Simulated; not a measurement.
## Te2Pd (1T monolayer): the G0W0 gap against the k mesh

How dense a mesh does GW need for Te2Pd (1T monolayer), and how does the time grow?

Program: an electronic-structure code. Level of theory: G0W0 on PBEsol, plane waves, PAW. Results are calculated unless marked as measured.

## (1) The starting structure

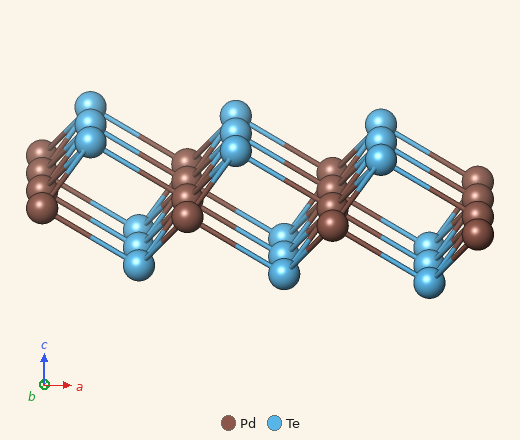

The cell as given, nearly edge on (palladium brown, tellurium blue). 3×3×1 cells are drawn. Some periodic images of atoms are drawn too.

The cell holds 3 atoms: 1 Pd and 2 Te. Cell: a = 3.971 Å, b = 3.971 Å, c = 28.600 Å, α = 90.0°, β = 90.0°, γ = 120.0°. Vacuum lies along c.

The structure was relaxed with PBEsol. The runs that relaxed it are not among those shown. Spin-orbit coupling is left out unless a step names it. The default PAW set here is soft_2. Its files were made with PBE. The Coulomb interaction is cut off across the vacuum.

## (2) The 3×3×1 mesh

G0W0 replaces the xc potential by the self-energy, built once from these orbitals. Only a window of levels is corrected, while the sums run over the empty bands that the input names.

input.yaml reads:

```yaml
crystal:
  lattice:
    - [3.9710432562, 0.0, 0.0]
    - [-1.9855216281, 3.4390243394, 0.0]
    - [0.0, 0.0, 28.6]
  atoms:
    - { symbol: Pd, position: [0.0, 0.0, 0.5] }
    - { symbol: Te, position: [0.3333333333, 0.6666666667, 0.5475690904] }
    - { symbol: Te, position: [0.6666666667, 0.3333333333, 0.4524309096] }
  periodic: [true, true, false]
kpoints:
  mp_grid: { grid: [3, 3, 1] }
hamiltonian:
  xc: pbesol
scf:
  occupations: { method: fixed }
gw:
  n_empty_bands: 241
  ecut_chi: 42.0
  qp_bands: [v2, c2]
  qp_kpoints: band_edges
  screening: { model: contour_deformation }
```

Run with:

```console
$ dft run input.yaml --threads 4 --pin off --max-ram 13824MiB --backend cpu --events-out ev --progress --plain --runs-dir out
```

Numbers of over 12 decimals in the logs are rounded to 6 here.

The program printed:

```text
Engine: dft, aarch64-unknown-linux-gnu
Pseudopotentials: kind: paw
Pseudopotential: Pd, paw, valence charge 18, recommended cutoff 420 eV (normal), Pd.paw
Pseudopotential: Te, paw, valence charge 16, recommended cutoff 420 eV (normal), Te.paw
Functional definition: PBEsol
  exchange = pbesol_x
  correlation = pbesol_c
Crystal: 3 atoms, lattice volume = 390.576 Å³
Basis set: ecut = 420 eV, 7715 PW (Γ)
Bands: 30, of which v1, the nominal top of the filled ones, is band 25 counted from 1 (24 counted from 0)
Symmetry: 12 space group operations
Space group: P-3m1 (ITA 164), of the structure as read, at distance tolerance 7.3e-5 Å
k-points: 3 of 9
Non-local potential: Pd, projectors of the file, l = 0: 2, l = 1: 2, l = 2: 2, l = 3: 1
Non-local potential: Te, projectors of the file, l = 0: 2, l = 1: 2, l = 2: 2, l = 3: 2
PAW form: soft (Blöchl's): semilocal exchange-correlation on the pseudo side does not see the compensation charge
PAW frozen core: Pd, regenerated for the run's functional, and the local potential with it (the file was generated under x = pbe(κ = 0.804, μ = 0.219515), c = pbe(β = 0.066725))
PAW frozen core: Te, regenerated for the run's functional, and the local potential with it (the file was generated under x = pbe(κ = 0.804, μ = 0.219515), c = pbe(β = 0.066725))
PAW one-centre angular grid: Pd, 590 points (default); XC on 64 Gauss nodes
PAW one-centre angular grid: Te, 590 points (default); XC on 64 Gauss nodes
Initial density: superposition of atomic densities (neutral atoms: chi_scale 0, normalization atom), corrected by the library's trained network
Initial wavefunctions: pseudopotential atomic-orbital guess
Functional: x = pbesol(κ = 0.804, μ = 0.123457), c = pbesol(β = 0.046)
SCF iter   1: F=—  HF=-20710.456766 eV  |F-HF|=—  |Δ(HF+E_count)|=         —  Δρ=3.81e-3  dr2=6.76e-2  ethr=1.77e-3  ⟨swp⟩=6.3  Hψ=457  notcnv=0  defer=9
preconditioner: auto → Resta (q_TF=auto, 1.937 Å⁻¹)  ε∞=2.1  [insulator: Δε(μ)=0.628 eV  Ē_g=8.329 eV  n_scr=46 (ndim 8)  ℏωp=8.8 eV  f_vac=0.765  ε∞_Penn≈2.1  vacuum switching on, ρ_ref=5.0e-3 e/Å³]
SCF iter   2: F=—  HF=-20710.448469 eV  |F-HF|=—  |Δ(HF+E_count)|=   8.30e-3  Δρ=3.51e-3  dr2=7.68e-2  ethr=1.35e-4  ⟨swp⟩=3.7  Hψ=273  notcnv=0  defer=9
SCF iter   3: F=—  HF=-20710.436915 eV  |F-HF|=—  |Δ(HF+E_count)|=   1.16e-2  Δρ=1.03e-3  dr2=5.88e-3  ethr=1.35e-4  ⟨swp⟩=3.0  Hψ=128  notcnv=0  defer=9
SCF iter   4: F=—  HF=-20710.435799 eV  |F-HF|=—  |Δ(HF+E_count)|=   1.12e-3  Δρ=1.84e-4  dr2=2.27e-4  ethr=1.18e-5  ⟨swp⟩=3.0  Hψ=159  notcnv=0  defer=9
SCF iter   5: F=—  HF=-20710.435831 eV  |F-HF|=—  |Δ(HF+E_count)|=   3.25e-5  Δρ=5.30e-5  dr2=1.66e-5  ethr=4.53e-7  ⟨swp⟩=3.3  Hψ=190  notcnv=0  defer=9
SCF iter   6: F=—  HF=-20710.435850 eV  |F-HF|=—  |Δ(HF+E_count)|=   1.85e-5  Δρ=3.53e-5  dr2=3.76e-6  ethr=3.31e-8  ⟨swp⟩=3.0  Hψ=186  notcnv=0  defer=9
SCF iter   7: F=—  HF=-20710.435849 eV  |F-HF|=—  |Δ(HF+E_count)|=   1.38e-6  Δρ=7.21e-6  dr2=1.39e-7  ethr=7.53e-9  ⟨swp⟩=2.7  Hψ=162  notcnv=0  defer=9
SCF iter   8: F=-20710.435849 eV  HF=-20710.435849 eV  |F-HF|=8.25e-9  |Δ(HF+E_count)|=   3.62e-8  Δρ=2.74e-6  dr2=2.49e-8  ethr=2.00e-10  ⟨swp⟩=20.7  Hψ=484  notcnv=0
SCF 1 converged in 8 iterations: F = -20710.435849 eV  dr2 = 2.49e-8
[...]
NSCF: frozen V_eff on 3 k-points
G₀W₀ screening: q 1/3
[... further progress lines ...]
NSCF: frozen V_eff on 1 k-points
NSCF: frozen V_eff on 1 k-points
[...]
SCF converged after 8 iterations
Free energy (F): -20710.435849 eV
Harris-Foulkes:  -20710.435849 eV  (|F-HF|=8.25e-9)
Internal energy: -20710.435849 eV  (E = F + TS)
E sigma→0 (E₀):  -20710.435849 eV
Fermi energy:    -4.416705 eV
--- Per-component energies (eV) ---
  E_band       = -1546.308712
  E_kinetic    = 875.685951
  E_local      = -100427.251718  (includes V_loc(G=0)·N_el)
  E_nonlocal   = -397.535445
  E_hartree    = 49956.385724
  E_xc         = -414.732645
  E_vxc        = -419.893876  (∫ρ·V_xc dr)
  E_paw        = -12854.204093  (= ΣΔE_a)
  E_vpaw       = -1090.098364  (= ΣTr[D̂ρ^β])
  E_aug_tail   = -0.000177  (compensation charges beyond the density's cutoff)
  E_ewald      = 42550.164399
  E_core_change = 1.052154  (= ΣΔE_core)
  E_smearing   = -0.000000  (= −TS)
  E_closure    = -0.000000  (closes the sum)
  Σ components = -20710.435849   (vs F -20710.435849, Δ=0.00e0)
--- Band table (eV) ---
  k-point 0: bands = [... 21 lower, -6.4905, -5.2532, -4.4167, -4.4167, -2.6607, -2.6607, -0.6113 (-0.6142°), -0.5284, ... 1 higher]
  k-point 1: bands = [... 21 lower, -7.3070, -6.7978, -5.9113, -5.6196, -3.7707, -2.8805, -0.6149, 0.5495, ... 1 higher]
  k-point 2: bands = [... 21 lower, -7.8473, -6.9954, -6.5583, -6.5583, -3.8736, -3.8736, 0.5539, 1.9846, ... 1 higher]
  ° read free of the cell's end (the report's vacuum.weakly_bound_levels)
--- G₀W₀: contour deformation, 7 samples at zero and on the imaginary axis and 1 off it, 9 q-points, 241 empty bands' worth ---
  eigenvalues of the whole cell's RPA ε∞ on this k-mesh (on a slab, of 1 + 4πα/V) = 1.1816, 3.6325, 3.6325; static W/v taken at q = 0 is 0.473561
  bands read: the sum over 266 bands ends inside a degenerate multiplet in 1 slot, whose members it reads at an even weight; the widest, k=2: bands 266 to 267 (counted from 1) at 1/2 each
  gw.qp_kpoints: band_edges: 3 of 3 stored k-points solved, in 1 pass; an edge of the gap read off the rows below is read off those points alone
    ik  band        ε_KS         Σx   Σc(E_QP)       V_xc       Z   E_QP_lin       E_QP  E_QP is
     0    24     -4.4167   -16.2035     1.0861   -15.2192  0.7135    -4.3152    -4.3149  root
     0    25     -4.4167   -16.2035     1.0861   -15.2192  0.7135    -4.3152    -4.3149  root
     0    26     -2.6607   -16.7277    -2.2200   -19.8017  0.7010    -1.7661    -1.8067  root
     0    27     -2.6607   -16.7277    -2.2200   -19.8017  0.7010    -1.7661    -1.8067  root
     1    24     -5.9113   -18.4829     2.1166   -16.3850  0.6957    -5.8927    -5.8927  root
     1    25     -5.6196   -17.1116     1.6034   -15.4926  0.7021    -5.6352    -5.6352  root
     1    26     -3.7707   -14.7471    -2.3562   -17.8073  0.6992    -3.0366    -3.0668  root
     1    27     -2.8805   -15.3443    -2.4146   -18.5535  0.6979    -2.0488    -2.0859  root
     2    24     -6.5583   -24.4867     3.5790   -20.9551  0.6760    -6.5108    -6.5109  root
     2    25     -6.5583   -24.4867     3.5790   -20.9551  0.6760    -6.5108    -6.5109  root
     2    26     -3.8736   -14.2373    -2.3689   -17.3033  0.7038    -3.1507    -3.1764  root
     2    27     -3.8736   -14.2373    -2.3689   -17.3033  0.7038    -3.1507    -3.1764  root
```

Run time: 14 s. Hardware: 4 threads of Arm Neoverse V1, shared host; peak memory 1.2 GiB.

In the SCF lines HF is the Harris–Foulkes energy and dr2 the Hartree energy of the density residual, in eV; the loop may stop once dr2 is under the threshold and the program's other checks hold. Hψ counts applications of the Hamiltonian.

Numbers from this step:

```
bands summed                                 : 266
plane waves in the screening matrix          : 235
q-points in the mesh                         : 9
G0W0 gap on the mesh                         : 1.138 eV
k of the valence top                         : 0, 0, 0
k of the conduction bottom                   : 0.3333, 0.3333, 0
starting gap on the mesh                     : 0.5431 eV
Z at the valence top                         : 0.7135
Z at the conduction bottom                   : 0.7038
least direct G0W0 gap on the computed points : 2.508 eV
```

The gap on the mesh goes from 0.54 eV to 1.14 eV, a correction of +0.60 eV. Between the two edge states, bare exchange in place of the xc potential would open the gap by 4.05 eV, and correlation takes back 3.46 eV.

## (3) The 6×6×1 mesh

A second mesh at equal bands and cutoff isolates the sampling error.

input.yaml, as its differences from that of step 2:

```diff
@@ -11,3 +11,3 @@
 kpoints:
-  mp_grid: { grid: [3, 3, 1] }
+  mp_grid: { grid: [6, 6, 1] }
 hamiltonian:
```

The program printed:

```text
[...]
Crystal: 3 atoms, lattice volume = 390.576 Å³
Basis set: ecut = 420 eV, 7715 PW (Γ)
Bands: 30, of which v1, the nominal top of the filled ones, is band 25 counted from 1 (24 counted from 0)
[... 1 set-up line as in the run before ...]
[...]
k-points: 7 of 36
[...]
SCF iter   1: F=—  HF=-20710.303671 eV  |F-HF|=—  |Δ(HF+E_count)|=         —  Δρ=4.23e-3  dr2=8.88e-2  ethr=1.77e-3  ⟨swp⟩=6.4  Hψ=1044  notcnv=0  defer=21
[...]
SCF iter   7: F=-20710.284094 eV  HF=-20710.284094 eV  |F-HF|=1.63e-8  |Δ(HF+E_count)|=   8.72e-7  Δρ=3.72e-6  dr2=9.08e-8  ethr=2.00e-10  ⟨swp⟩=21.9  Hψ=1304  notcnv=0
SCF 1 converged in 7 iterations: F = -20710.284094 eV  dr2 = 9.08e-8
[...]
NSCF: frozen V_eff on 7 k-points
G₀W₀ screening: q 1/7
[... further progress lines ...]
SCF converged after 7 iterations
Free energy (F): -20710.284094 eV
[...]
Internal energy: -20710.284094 eV  (E = F + TS)
[...]
0    25     -4.6350   -15.8407     0.8593   -15.2066  0.6604    -4.4130    -4.4098  root
     0    26     -2.8772   -16.6884    -2.4795   -19.7898  0.6524    -2.2104    -2.2555  root
     0    27     -2.8772   -16.6884    -2.4795   -19.7898  0.6524    -2.2104    -2.2555  root
     1    24     -5.0755   -17.5484     1.4355   -16.3263  0.6690    -4.8576    -4.8621  root
     1    25     -4.9642   -14.1993     0.9440   -13.3419  0.6456    -4.8783    -4.8776  root
     1    26     -4.1631   -15.7177    -1.9835   -18.2490  0.6602    -3.5770    -3.6153  root
     1    27     -3.0586   -15.3562    -2.6998   -18.6410  0.6315    -2.4481    -2.4735  root
[...]
5    26     -4.0767   -14.6188    -2.3130   -17.4406  0.6507    -3.5385    -3.5678  root ?
[...]
6    24     -6.7515   -24.4460     3.7318   -20.8973  0.6166    -6.5731    -6.5684  root
     6    25     -6.7515   -24.4460     3.7318   -20.8973  0.6166    -6.5731    -6.5684  root
     6    26     -4.0554   -14.2011    -2.5076   -17.2229  0.6455    -3.5152    -3.5412  root
     6    27     -4.0554   -14.2011    -2.5076   -17.2229  0.6455    -3.5152    -3.5412  root
[key lines of the parts left out:]
Fermi energy:    -4.634955 eV
```

It took 56 s on 4 threads; peak memory 1.7 GiB; 3.6 min of CPU time.

This step gave:

* bands summed: 266
* plane waves in the screening matrix: 235
* q-points in the mesh: 36
* G0W0 gap on the mesh: 0.7945 eV
* k of the valence top: 0, 0, 0
* k of the conduction bottom: 0, 0.1667, 0
* starting gap on the mesh: 0.4718 eV
* Z at the valence top: 0.6604
* Z at the conduction bottom: 0.6602
* least direct G0W0 gap on the computed points: 1.247 eV

Against the run with 3×3×1 mesh, 241 empty bands, screening to 42 eV, the gap moves by −0.34 eV, while the start moved by −0.07 eV. A band edge is found at another k point on this mesh.

## (4) The 9×9×1 mesh

input.yaml, as its differences from that of step 3:

```diff
@@ -11,3 +11,3 @@
 kpoints:
-  mp_grid: { grid: [6, 6, 1] }
+  mp_grid: { grid: [9, 9, 1] }
 hamiltonian:
```

The program printed:

```text
[...]
Crystal: 3 atoms, lattice volume = 390.576 Å³
Basis set: ecut = 420 eV, 7715 PW (Γ)
Bands: 30, of which v1, the nominal top of the filled ones, is band 25 counted from 1 (24 counted from 0)
[... 1 set-up line as in the run before ...]
[...]
k-points: 12 of 81
[...]
10    27     -3.6307   -14.5703    -2.8023   -17.8898  0.6141    -3.0647    -3.1134  root ?
    11    24     -6.7089   -24.4945     3.7300   -20.9339  0.6102    -6.5426    -6.5396  root
    11    25     -6.7089   -24.4945     3.7300   -20.9339  0.6102    -6.5426    -6.5396  root
    11    26     -4.0192   -14.2119    -2.5352   -17.2483  0.6339    -3.4667    -3.5180  root
    11    27     -4.0192   -14.2119    -2.5352   -17.2483  0.6339    -3.4667    -3.5180  root
[key lines of the parts left out:]
SCF converged after 7 iterations
Free energy (F): -20710.304688 eV
Fermi energy:    -4.595694 eV
```

It took 3.5 min on 4 threads; peak memory 1.7 GiB.

This step gave:

- bands summed: 266
- plane waves in the screening matrix: 235
- G0W0 gap on the mesh: 0.5490 eV
- k of the valence top: 0, 0, 0
- k of the conduction bottom: 0, 0.2222, 0
- starting gap on the mesh: 0.2342 eV
- least direct G0W0 gap on the computed points: 1.044 eV

Against the run with 6×6×1 mesh, 241 empty bands, screening to 42 eV, the gap moves by −0.25 eV, while the start moved by −0.24 eV. A band edge is found at another k point on this mesh.

## (5) The meshes together

Times are wall times on 4 threads of Arm Neoverse V1, shared host, good to a factor of about two.

```csv
mesh,points,irreducible,start (eV),G0W0 (eV),shift (eV),mean of 1 + 4πα/V (set by the cell height),time
3×3×1,9,3,0.543,1.138,+0.595,2.82,14 s
6×6×1,36,7,0.472,0.794,+0.323,8.63,56 s
9×9×1,81,12,0.234,0.549,+0.315,7.39,3.5 min
```

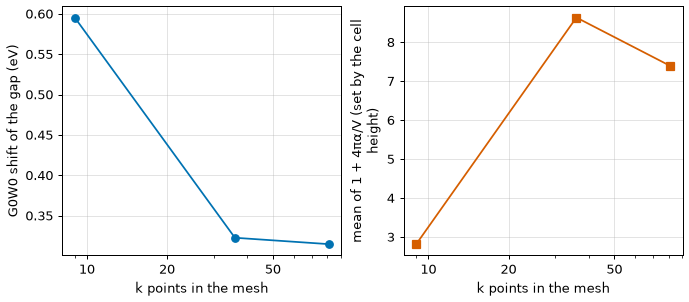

Shift and screening against the mesh.

## (6) Results

```json
{"3×3×1": "1.138 eV (shift +0.595)", "6×6×1": "0.794 eV (shift +0.323)", "9×9×1": "0.549 eV (shift +0.315)", "settings": "PBEsol start, 241 empty bands, 42 eV"}
```

In words: The shift is +0.60 eV on 3×3×1 and +0.31 eV on 9×9×1. On 9×9×1 the edges lie at Γ and (0.000, 0.222, 0.000), on 6×6×1 at Γ and (0.000, 0.167, 0.000), so these two shifts belong to different pairs of states. The mean of 1 + 4πα/V (set by the cell height) ranges from 2.82 to 8.63 and ends at 7.39. The starting gap changes too, by 0.31 eV, since the meshes hold different points and converge the density differently. From 9 to 81 points the time grows 15-fold. Bands and cutoff are modest here, so the values stand off the basis limit. With atoms this heavy and so narrow a gap, spin-orbit coupling can invert the bands. These scalar-relativistic gaps are then model values, not to be set against experiment, and a spin-orbit change taken from DFT can't simply be added. The mesh in the plane is coarse for a sheet; gap and any exciton binding can still move on denser ones. The runs have no spin polarisation. For a closed low-spin shell that is the natural state; where a d or f shell is open it is a constraint, and the gap is then not the crystal's own. With d states at the gap, one-shot GW leans hard on its start.

[Paths, hosts, dates, memory and timing lines, banners, echoed tables and standing remarks are left out of the program output.]

[Logs are printed without paths, hosts, clocks, repeated set-up lines and the standing remarks that a program may print on its own settings, such as how far it seeks lower states.]

[Runs of the session that timed out or met a known fault of the program may be left out.]

[Cells called generated may have been cut or substituted from an entry of the Crystallography Open Database or the Materials Project.]

[Hosts, paths, dates, database ids (printed as entryN), source tags and the programs' standing remarks are cut or masked in the printed files.]
